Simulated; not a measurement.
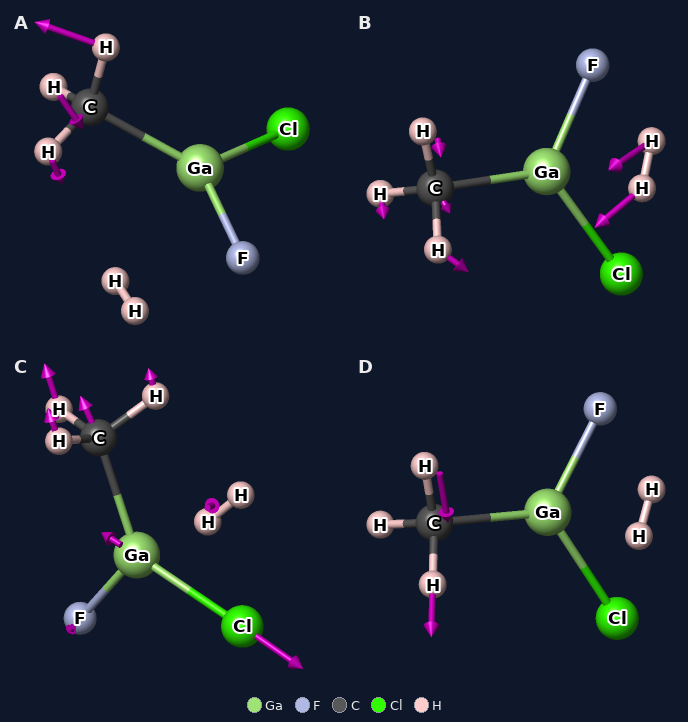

4 normal modes of one molecule or complex, as arrows. Harmonic vibrations computed with RKS PBE0-D4/def2-TZVP at a stationary point of the same level.

Question: Match the panels to the wavenumbers 133 cm⁻¹, 416 cm⁻¹, 741 cm⁻¹, 3174 cm⁻¹.

Answer: A: 741 cm⁻¹, Ga–C–H bending
B: 133 cm⁻¹
C: 416 cm⁻¹, Ga–Cl stretching
D: 3174 cm⁻¹, out-of-phase stretching of 2 C–H bonds

Cost: the PBE0-D4/def2-TZVP vibrational analysis behind this (9 atoms in its input) took 88 s on 4 threads of Arm Neoverse V2. The host was shared, and the program was a development build.
